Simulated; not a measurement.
# V(100) / 5.0 Å / 2 layers Mo(100) / 4.5 Å / V(100) under bias

Wanted: I(V), the biased transmission and the potential profile of V(100) / 5.0 Å / 2 layers Mo(100) / 4.5 Å / V(100).

Method: plane-wave DFT, PBE, PAW files; density and current solved under bias between two reservoirs (Landauer), atoms on ideal sites; PAW set soft_1.

## 1. Set-up

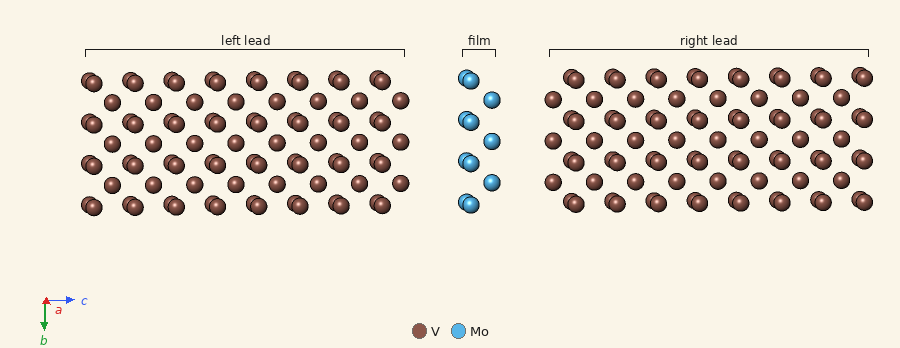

Start, viewed from the side, with the c axis across the page; vanadium brown, molybdenum blue. 1×3×1 cells are drawn. Some periodic images of atoms are drawn too.

The cell holds 34 atoms: 32 V and 2 Mo. Cell: a = 3.026 Å, b = 3.026 Å, c = 70.592 Å, α = 90.0°, β = 90.0°, γ = 90.0°. It derives from V and Mo. Regions: left lead, 16 atoms (16 V); right lead, 16 atoms (16 V); film, 2 atoms (2 Mo). Vacuum lies along c.

## 2. With a voltage probe of 25 meV

The density is solved on a 6×6 mesh with one point along the slab's normal, since vacuum closes the cell; the transmission takes a finer 12×12 mesh, because tunnelling weighs small parts of the zone. The current is taken at 300 K, and the energy step of 0.036 eV resolves that Fermi function; the density is filled with the wider smearing of 0.1 eV, which the coarser mesh needs. The outer part of each lead acts as a reservoir. The middle film gets a voltage probe: a level width of 0.025 eV and a Fermi level of its own, at which no net current enters it.

Contents of input.yaml:

```yaml
crystal:
  lattice:
    - [3.026, 0.0, 0.0]
    - [0.0, 3.026, 0.0]
    - [0.0, 0.0, 70.5918543368]
  atoms:
    - { symbol: V, position: [0.0, 0.0, 0.0991615827] }
    - { symbol: V, position: [0.5, 0.5, 0.1205946505] }
    - { symbol: V, position: [0.0, 0.0, 0.1420277183] }
    - { symbol: V, position: [0.5, 0.5, 0.1634607861] }
    - { symbol: V, position: [0.0, 0.0, 0.1848938539] }
    - { symbol: V, position: [0.5, 0.5, 0.2063269217] }
    - { symbol: V, position: [0.0, 0.0, 0.2277599895] }
    - { symbol: V, position: [0.5, 0.5, 0.2491930573] }
    - { symbol: V, position: [0.0, 0.0, 0.2706261251] }
    - { symbol: V, position: [0.5, 0.5, 0.2920591929] }
    - { symbol: V, position: [0.0, 0.0, 0.3134922607] }
    - { symbol: V, position: [0.5, 0.5, 0.3349253285] }
    - { symbol: V, position: [0.0, 0.0, 0.3563583963] }
    - { symbol: V, position: [0.5, 0.5, 0.3777914641] }
    - { symbol: V, position: [0.0, 0.0, 0.3992245318] }
    - { symbol: V, position: [0.5, 0.5, 0.4206575996] }
    - { symbol: Mo, position: [0.0, 0.0, 0.4914873016] }
    - { symbol: Mo, position: [0.5, 0.5, 0.5155956686] }
    - { symbol: V, position: [0.5, 0.5, 0.5793424004] }
    - { symbol: V, position: [0.0, 0.0, 0.6007754682] }
    - { symbol: V, position: [0.5, 0.5, 0.6222085359] }
    - { symbol: V, position: [0.0, 0.0, 0.6436416037] }
    - { symbol: V, position: [0.5, 0.5, 0.6650746715] }
    - { symbol: V, position: [0.0, 0.0, 0.6865077393] }
    - { symbol: V, position: [0.5, 0.5, 0.7079408071] }
    - { symbol: V, position: [0.0, 0.0, 0.7293738749] }
    - { symbol: V, position: [0.5, 0.5, 0.7508069427] }
    - { symbol: V, position: [0.0, 0.0, 0.7722400105] }
    - { symbol: V, position: [0.5, 0.5, 0.7936730783] }
    - { symbol: V, position: [0.0, 0.0, 0.8151061461] }
    - { symbol: V, position: [0.5, 0.5, 0.8365392139] }
    - { symbol: V, position: [0.0, 0.0, 0.8579722817] }
    - { symbol: V, position: [0.5, 0.5, 0.8794053495] }
    - { symbol: V, position: [0.0, 0.0, 0.9008384173] }
kpoints:
  mp_grid: { grid: [6, 6, 1] }
hamiltonian:
  xc: pbe
  pseudopotentials: { kind: paw, paw: { folder: soft_1 } }
scf:
  occupations: { method: fermi_dirac, width: 0.1 }
  max_iter: 80
output:
  current_voltage:
    leads: [[7, 9], [25, 27]]
    bias: [0.5]
    kmesh: [12, 12]
    de: 0.036
    electrode_ends: [15, 18]
    voltage_probe: { sites: [16, 17], broadening: 0.025 }
  write_potential: true
  write_density: true
  volumetric_format: npy
```

Launch:

```console
$ dft run input.yaml --threads 4 --pin off --max-ram 15360MiB --backend cpu --events-out ev --progress --plain --runs-dir out
```

Numbers of over 12 decimals in the logs are rounded to 6 here.

The program printed:

```text
Engine: dft, aarch64-unknown-linux-gnu
Pseudopotentials: kind: paw
Pseudopotential: V, paw, valence charge 13, recommended cutoff 420 eV (normal), soft_1/V.paw
Pseudopotential: Mo, paw, valence charge 14, recommended cutoff 420 eV (normal), soft_1/Mo.paw
Functional definition: PBE
  parameter kappa = 0.804
  parameter beta = 0.066725
  exchange = pbe_x(kappa = kappa, mu = beta*pi^2/3)
  correlation = pbe_c(beta = beta)
Crystal: 34 atoms, lattice volume = 646.387 Å³
Basis set: ecut = 420 eV, 12459 PW (Γ)
Bands: 267, of which v1, the nominal top of the filled ones, is band 222 counted from 1 (221 counted from 0)
Symmetry: 8 space group operations
Space group: P4mm (ITA 99), of the structure as read, at distance tolerance 8.6e-5 Å
k-points: 10 of 36
Non-local potential: V, projectors of the file, l = 0: 3, l = 1: 2, l = 2: 3, l = 3: 1
Non-local potential: Mo, projectors of the file, l = 0: 3, l = 1: 2, l = 2: 2, l = 3: 1
PAW form: soft (Blöchl's): semilocal exchange-correlation on the pseudo side does not see the compensation charge
PAW one-centre angular grid: V, 590 points (default); XC on 64 Gauss nodes
PAW one-centre angular grid: Mo, 590 points (default); XC on 64 Gauss nodes
Initial wavefunctions: pseudopotential atomic-orbital guess
Functional: x = pbe(κ = 0.804, μ = 0.219515), c = pbe(β = 0.066725)
SCF iter   1: F=—  HF=-103148.879840 eV  |F-HF|=—  |Δ(HF+E_count)|=         —  Δρ=1.28e-1  dr2=8.90e3  ethr=3.10e-3  ⟨swp⟩=8.7  Hψ=10983  notcnv=0
preconditioner: auto → LDOS  [metal: Δε(μ)=0.038 eV  Ē_g=3.504 eV  σ=0.100 eV  W_gap=0.09  n_scr=188 (ndim 8)  ℏωp=19.2 eV  f_vac=0.198  D(μ)=28.52/eV (n_scr^D=234)  β→1.0]
SCF iter   2: F=—  HF=-103196.133712 eV  |F-HF|=—  |Δ(HF+E_count)|=    4.73e1  Δρ=3.03e-1  dr2=1.59e4  ethr=3.10e-3  ⟨swp⟩=21.2  Hψ=43231  notcnv=1  defer=12
SCF iter   3: F=—  HF=-103123.041317 eV  |F-HF|=—  |Δ(HF+E_count)|=    7.31e1  Δρ=1.67e-1  dr2=5.76e3  ethr=3.10e-3  ⟨swp⟩=10.6  Hψ=11640  notcnv=0  defer=9
SCF iter   4: F=—  HF=-103104.281956 eV  |F-HF|=—  |Δ(HF+E_count)|=    1.88e1  Δρ=4.97e-2  dr2=6.69e2  ethr=3.10e-3  ⟨swp⟩=16.7  Hψ=15524  notcnv=0  defer=13
SCF iter   5: F=—  HF=-103101.470566 eV  |F-HF|=—  |Δ(HF+E_count)|=    2.81e0  Δρ=3.53e-2  dr2=1.99e2  ethr=3.10e-3  ⟨swp⟩=5.1  Hψ=3654  notcnv=1  defer=18
SCF iter   6: F=—  HF=-103100.554628 eV  |F-HF|=—  |Δ(HF+E_count)|=   9.16e-1  Δρ=1.48e-2  dr2=2.29e1  ethr=3.10e-3  ⟨swp⟩=4.5  Hψ=3656  notcnv=0  defer=17
SCF iter   7: F=—  HF=-103100.377476 eV  |F-HF|=—  |Δ(HF+E_count)|=   1.77e-1  Δρ=2.98e-3  dr2=2.14e0  ethr=3.10e-3  ⟨swp⟩=4.3  Hψ=3843  notcnv=0  defer=2
SCF iter   8: F=—  HF=-103100.384736 eV  |F-HF|=—  |Δ(HF+E_count)|=   7.26e-3  Δρ=5.84e-3  dr2=3.66e0  ethr=4.82e-4  ⟨swp⟩=5.5  Hψ=5530  notcnv=0  defer=14
SCF iter   9: F=—  HF=-103100.354844 eV  |F-HF|=—  |Δ(HF+E_count)|=   2.99e-2  Δρ=9.66e-4  dr2=1.96e-1  ethr=4.82e-4  ⟨swp⟩=2.1  Hψ=2936  notcnv=0  defer=4
SCF iter  10: F=—  HF=-103100.338652 eV  |F-HF|=—  |Δ(HF+E_count)|=   1.62e-2  Δρ=6.96e-4  dr2=1.30e-1  ethr=4.41e-5  ⟨swp⟩=2.9  Hψ=3656  notcnv=0  defer=2
SCF iter  11: F=—  HF=-103100.320830 eV  |F-HF|=—  |Δ(HF+E_count)|=   1.78e-2  Δρ=4.78e-4  dr2=1.01e-1  ethr=2.94e-5  ⟨swp⟩=2.0  Hψ=3092  notcnv=0
SCF iter  12: F=—  HF=-103100.313819 eV  |F-HF|=—  |Δ(HF+E_count)|=   7.01e-3  Δρ=6.50e-4  dr2=6.22e-2  ethr=2.26e-5  ⟨swp⟩=1.9  Hψ=3058  notcnv=0
SCF iter  13: F=—  HF=-103100.308947 eV  |F-HF|=—  |Δ(HF+E_count)|=   4.87e-3  Δρ=2.86e-4  dr2=2.02e-3  ethr=1.40e-5  ⟨swp⟩=2.2  Hψ=3137  notcnv=0
SCF iter  14: F=—  HF=-103100.308827 eV  |F-HF|=—  |Δ(HF+E_count)|=   1.20e-4  Δρ=1.28e-4  dr2=9.07e-4  ethr=4.54e-7  ⟨swp⟩=2.4  Hψ=3822  notcnv=0
SCF iter  15: F=—  HF=-103100.308858 eV  |F-HF|=—  |Δ(HF+E_count)|=   3.06e-5  Δρ=3.92e-5  dr2=1.76e-5  ethr=2.04e-7  ⟨swp⟩=1.8  Hψ=3074  notcnv=0
SCF iter  16: F=—  HF=-103100.309205 eV  |F-HF|=—  |Δ(HF+E_count)|=   3.47e-4  Δρ=1.02e-5  dr2=1.42e-6  ethr=3.96e-9  ⟨swp⟩=3.4  Hψ=4311  notcnv=0
SCF iter  17: F=—  HF=-103100.309205 eV  |F-HF|=—  |Δ(HF+E_count)|=   4.57e-7  Δρ=6.71e-6  dr2=1.12e-6  ethr=3.19e-10  ⟨swp⟩=3.0  Hψ=4386  notcnv=0
SCF iter  18: F=-103100.309205 eV  HF=-103100.309205 eV  |F-HF|=8.22e-9  |Δ(HF+E_count)|=   5.98e-8  Δρ=1.47e-6  dr2=6.28e-8  ethr=2.25e-11  ⟨swp⟩=25.7  Hψ=14579  notcnv=0
SCF 1 converged in 18 iterations: F = -103100.309205 eV  dr2 = 6.28e-8
  greatest PAW one-centre occupation: 1.000 electrons in one spin orbital (limit 2), on the V atom at site 19 (counted from 0), in its partial waves of l = 0
bias +0 V, iteration  1: dr2 2.52e-1 eV, mean Fermi level 11.1375 eV
bias +0 V, iteration  2: dr2 2.98e-3 eV, mean Fermi level 11.1384 eV
bias +0 V, iteration  3: dr2 1.02e-3 eV, mean Fermi level 11.1370 eV
bias +0 V, iteration  4: dr2 1.48e-4 eV, mean Fermi level 11.1379 eV
bias +0 V, iteration  5: dr2 2.93e-5 eV, mean Fermi level 11.1379 eV
bias +0 V, iteration  6: dr2 4.19e-6 eV, mean Fermi level 11.1380 eV
bias +0 V, iteration  7: dr2 5.45e-8 eV, mean Fermi level 11.1380 eV
transmission: 110 of 1092 steps passed
transmission: 219 of 1092 steps passed
[...]
transmission: 1092 of 1092 steps passed
bias +0.5 V, iteration  1: dr2 4.12e3 eV, mean Fermi level 11.1656 eV
bias +0.5 V, iteration  2: dr2 6.48e2 eV, mean Fermi level 11.1537 eV
bias +0.5 V, iteration  3: dr2 1.39e2 eV, mean Fermi level 11.1409 eV
bias +0.5 V, iteration  4: dr2 4.24e-1 eV, mean Fermi level 11.1461 eV
bias +0.5 V, iteration  5: dr2 2.77e-2 eV, mean Fermi level 11.1472 eV
bias +0.5 V, iteration  6: dr2 1.70e-3 eV, mean Fermi level 11.1472 eV
bias +0.5 V, iteration  7: dr2 1.08e-4 eV, mean Fermi level 11.1472 eV
bias +0.5 V, iteration  8: dr2 1.67e-5 eV, mean Fermi level 11.1469 eV
bias +0.5 V, iteration  9: dr2 1.67e-6 eV, mean Fermi level 11.1470 eV
bias +0.5 V, iteration 10: dr2 4.92e-7 eV, mean Fermi level 11.1469 eV
bias +0.5 V, iteration 11: dr2 4.74e-8 eV, mean Fermi level 11.1469 eV
transmission: 110 of 1092 steps passed
transmission: 219 of 1092 steps passed
[...]
transmission: 1092 of 1092 steps passed
bias +0.5 V, iteration  1: dr2 1.36e0 eV, mean Fermi level 11.1504 eV
bias +0.5 V, iteration  2: dr2 1.23e-1 eV, mean Fermi level 11.1512 eV
bias +0.5 V, iteration  3: dr2 7.41e-3 eV, mean Fermi level 11.1514 eV
bias +0.5 V, iteration  4: dr2 1.83e-4 eV, mean Fermi level 11.1515 eV
bias +0.5 V, iteration  5: dr2 1.20e-5 eV, mean Fermi level 11.1515 eV
bias +0.5 V, iteration  6: dr2 4.30e-6 eV, mean Fermi level 11.1515 eV
bias +0.5 V, iteration  7: dr2 4.90e-7 eV, mean Fermi level 11.1515 eV
bias +0.5 V, iteration  8: dr2 5.86e-8 eV, mean Fermi level 11.1515 eV
transmission: 110 of 1092 steps passed
transmission: 219 of 1092 steps passed
[...]
transmission: 1092 of 1092 steps passed
bias +0.5 V, iteration  1: dr2 2.42e-1 eV, mean Fermi level 11.1500 eV
bias +0.5 V, iteration  2: dr2 4.09e-2 eV, mean Fermi level 11.1496 eV
bias +0.5 V, iteration  3: dr2 2.47e-4 eV, mean Fermi level 11.1494 eV
bias +0.5 V, iteration  4: dr2 1.16e-5 eV, mean Fermi level 11.1494 eV
bias +0.5 V, iteration  5: dr2 1.83e-6 eV, mean Fermi level 11.1494 eV
bias +0.5 V, iteration  6: dr2 6.24e-7 eV, mean Fermi level 11.1494 eV
bias +0.5 V, iteration  7: dr2 8.91e-8 eV, mean Fermi level 11.1494 eV
transmission: 110 of 1092 steps passed
transmission: 219 of 1092 steps passed
[...]
transmission: 1092 of 1092 steps passed
WARN: The output density's exchange-correlation potential varies sharply where the density is thin. Do not read a vacuum level from v_tot or v_xc, or from such a field of the output density. On a cell that repeats whose density bears no net charge and no dipole along the vacuum's axis use v_es (v_loc + v_h of the components); under efield.dipole_correction with no amplitude use v_es + v_field, which holds any externa [...]
SCF converged after 18 iterations
Free energy (F): -103100.309205 eV
Harris-Foulkes:  -103100.309205 eV  (|F-HF|=8.22e-9)
Internal energy: -103098.396652 eV  (E = F + TS)
E sigma→0 (E₀):  -103099.352928 eV
Entropy (-TS):   -1.912554 eV (-56.252 meV/atom)
Fermi energy:    11.134385 eV
--- Per-component energies (eV) ---
  E_band       = -7271.705955
  E_kinetic    = 10256.607035
  E_local      = -544403.772202  (includes V_loc(G=0)·N_el)
  E_nonlocal   = 2903.806384
  E_hartree    = 268064.780802
  E_xc         = -4012.331258
  E_vxc        = -5067.364325  (∫ρ·V_xc dr)
  E_paw        = -42427.186180  (= ΣΔE_a)
  E_vpaw       = -7090.719788  (= ΣTr[D̂ρ^β])
  E_aug_tail   = 0.032235  (compensation charges beyond the density's cutoff)
  E_ewald      = 206519.666533
  E_smearing   = -1.912554  (= −TS)
  E_closure    = -0.000000  (closes the sum)
  Σ components = -103100.309205   (vs F -103100.309205, Δ=0.00e0)
--- Band table (eV; the first three rows and the last of 10) ---
  k-point 0: bands = [... 218 lower, 11.5367, 11.5369, 11.5504, 11.5504, 11.5504, 11.5504, 11.5757, 11.5758, ... 41 higher]
  k-point 1: bands = [... 218 lower, 11.3085, 11.3103, 11.4029, 11.4045, 11.4489, 11.4492, 11.4754, 11.4769, ... 41 higher]
  k-point 2: bands = [... 218 lower, 11.2160, 11.2185, 11.2190, 11.3315, 11.3330, 11.3557, 11.3563, 11.3579, ... 41 higher]
  k-point 9: bands = [... 218 lower, 11.0289, 11.0289, 11.4554, 11.4554, 11.4560, 11.4560, 11.9149, 11.9149, ... 41 higher]
--- Current–voltage curve ---
  leads      : [7, 9] from 7.00 to 29.69 and [25, 27] from 40.90 to 63.59 Å, reservoirs outside 21.44 and 49.15
  electrodes : end at 29.69 and 40.90 Å
  density    : 538 bands, filled at a thermal energy of 1.000e-1 eV; current at 300 K
  bias (V)   current (A)   every other point   every other energy   edges, levels   drop (V)   electrons moved   misfit (meV)   iterations
        +0      0.0000e0            0.0000e0             0.0000e0        0.0000e0     +0.000            0.00e0           37.3   7
      +0.5     1.8007e-6           1.0011e-6            1.7963e-6       1.7694e-8     +0.492           4.93e-3           37.7   26
  At 0 V the conductance is 5.7995e-6 S, 6.3336e13 S/m².
```

Elapsed: 32 min, on 4 threads of Arm Neoverse V1, shared host; peak memory 7.5 GiB.

In the SCF lines HF is the Harris–Foulkes energy and dr2 the Hartree energy of the density residual, in eV; the loop may stop once dr2 is under the threshold and the program's other checks hold. Hψ counts applications of the Hamiltonian.

This run has no spin polarisation, although V can carry a moment.

Numbers from this step:

```
free energy                               : -103100.3092 eV
energy at zero smearing                   : -103099.3529 eV
Fermi energy                              : 11.13 eV
conductance at 0 V                        : 6.33e13 S/m²
conductance at 0 V per cell               : 0.07485 G₀
current at 0.5 V                          : 1.80e-6 A
voltage drop at 0.5 V                     : 0.4922 V
cell area                                 : 9.157 Å²
I/V at the lowest positive bias, per cell : 0.04648 G₀
```

Cell area 9.157 Å². Table of current through one cell, I by bias:

| bias (V) | current through one cell, I (μA) |
| --- | --- |
| 0.000 | 0 |
| 0.500 | 1.80 |

Curves for up to five of the biases; the window between the two Fermi levels is ±V/2. Table of transmission per spin, zone mean by energy, zero at the mean Fermi level; read off at these points:

| energy (eV) | 0 V | 0.5 V |
| --- | --- | --- |
| -0.540 | - | 0.0173 |
| -0.468 | - | 0.00881 |
| -0.396 | - | 0.0140 |
| -0.360 | - | 0.0170 |
| -0.288 | 0.0335 | 0.0434 |
| -0.252 | 0.0402 | 0.0618 |
| -0.216 | 0.0399 | 0.0337 |
| -0.144 | 0.0524 | 0.0330 |
| -0.108 | 0.0703 | 0.0233 |
| -0.036 | 0.0510 | 0.0188 |
| 0.000 | 0.0423 | 0.0167 |
| 0.036 | 0.0369 | 0.0119 |
| 0.108 | 0.0303 | 0.0146 |
| 0.144 | 0.0245 | 0.0184 |
| 0.216 | 0.0354 | 0.0123 |
| 0.288 | 0.0223 | 0.00782 |
| 0.360 | - | 0.00883 |
| 0.396 | - | 0.0109 |
| 0.468 | - | 0.0155 |
| 0.540 | - | 0.00815 |

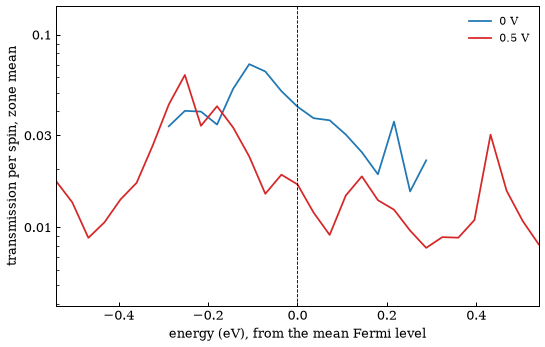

Transmission per spin, zone mean against energy.

Open channels of the leads at 0 V, zone mean against energy, zero at the Fermi level:

| energy (eV) | channels left | channels right |
| --- | --- | --- |
| -0.288 | 2.66 | 2.66 |
| -0.252 | 2.88 | 2.88 |
| -0.216 | 3.02 | 2.97 |
| -0.180 | 2.97 | 2.97 |
| -0.144 | 2.97 | 2.97 |
| -0.108 | 2.69 | 2.69 |
| -0.072 | 2.52 | 2.52 |
| -0.036 | 2.47 | 2.47 |
| 0.000 | 2.41 | 2.41 |
| 0.036 | 2.35 | 2.35 |
| 0.072 | 2.35 | 2.35 |
| 0.108 | 2.27 | 2.27 |
| 0.144 | 2.27 | 2.27 |
| 0.180 | 2.19 | 2.19 |
| 0.216 | 1.94 | 1.94 |
| 0.252 | 1.88 | 1.88 |
| 0.288 | 1.69 | 1.69 |

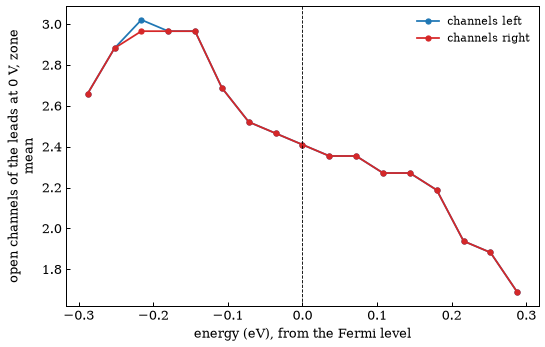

Open channels of the leads at 0 V, zone mean against energy.

Table of Hartree potential energy less that at 0 V, planar mean, 0.5 V by z:

| z (Å) | Hartree potential energy less that at 0 V, planar mean, 0.5 V (eV) |
| --- | --- |
| 0 | 0.0108 |
| 5 | 0.257 |
| 10 | 0.261 |
| 15 | 0.261 |
| 20 | 0.257 |
| 25 | 0.259 |
| 30 | 0.244 |
| 35 | -0.151 |
| 40 | -0.219 |
| 45 | -0.236 |
| 50 | -0.237 |
| 55 | -0.238 |
| 60 | -0.239 |
| 65 | -0.245 |
| 70 | -0.0204 |

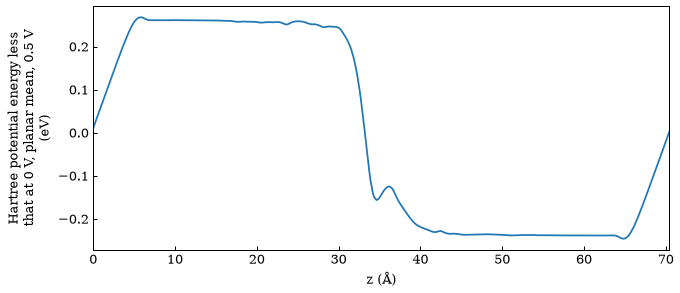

Hartree potential energy less that at 0 V, planar mean, 0.5 V, plotted against z.

The biased cycles converged, and the potential of a lead differs from one period to the next by at most 38 meV, within some hundredths of an eV as wanted.

By hand: at 0.5 V the transmission averages 0.0202 per spin between −V/2 and V/2, so I ≈ G0 T V = 7.748×10⁻⁵ S × 0.0202 × 0.5 V = 7.8e-7 A, against 1.8e-6 A from the program's sum. The listed transmission is the coherent part alone; the rest of the current passes by way of the voltage probe.

(Continued in part 2 of 2.)

[Logs are printed without paths, hosts, clocks, repeated set-up lines and the standing remarks that a program may print on its own settings, such as how far it seeks lower states.]

[Hosts, paths, dates, database ids (printed as entryN), source tags and the programs' standing remarks are cut or masked in the printed files.]
